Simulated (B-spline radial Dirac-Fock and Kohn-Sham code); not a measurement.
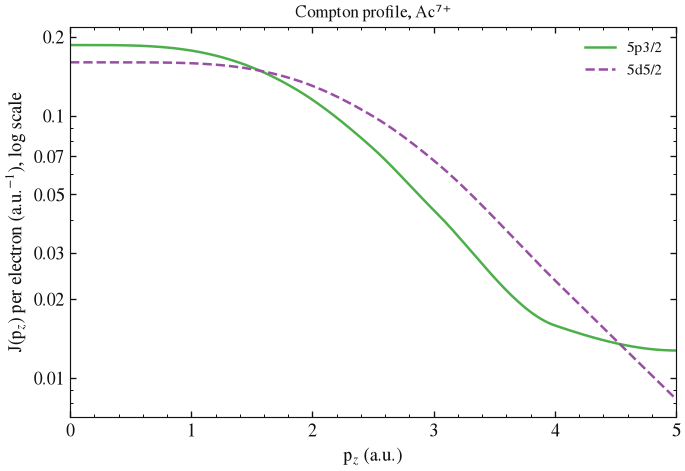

Compton profiles of the subshells 5p3/2 and 5d5/2, per electron. Species: Ac⁷⁺ ([Xe] 4f14 5d10 6s2 6p2). Computed with a radial B-spline solver: the impulse approximation on Dirac–Fock orbitals (average of configuration). Open shells are averaged over j.

### Which of them has the largest mean momentum?

5p3/2, ⟨p⟩ = 4.62 a.u.

### Which of the subshells shown has the highest J(0), and what does that say?

5p3/2, J(0) = 0.186 a.u.⁻¹. J(0) is half the mean of 1/p, so of those shown it has the most weight at low momentum.
